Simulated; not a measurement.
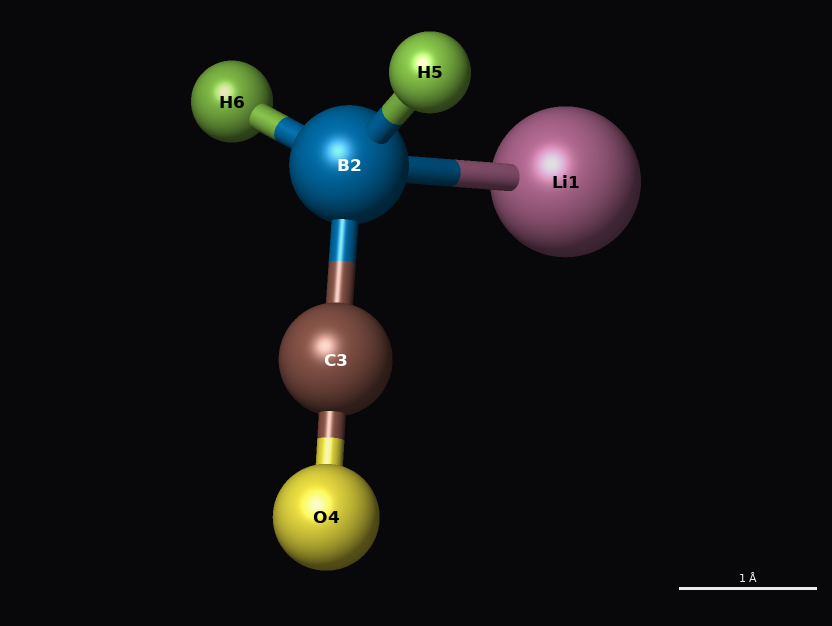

Orthographic view with a scale bar. The computed structure is the end point of a PBE-D4/def2-SVP optimisation. No frequency run is at hand to confirm it as a minimum.

Write Cartesian coordinates in Å in the frame of the picture: x to the right, y up, z towards the viewer, origin at the mean of the atomic positions.

```xyz
6
CH2BLiO
Li   1.41   0.37  -1.34
B   -0.18   0.50   0.09
C   -0.27  -0.93   0.38
O   -0.34  -2.08   0.61
H    0.42   1.18   0.92
H   -1.03   0.96  -0.65
```

Timing: the run behind this (6 atoms in its input) needed 45 s (wall time) on 2 threads of Arm Neoverse N1. The host was shared, so the time is rough. The program was a development build.
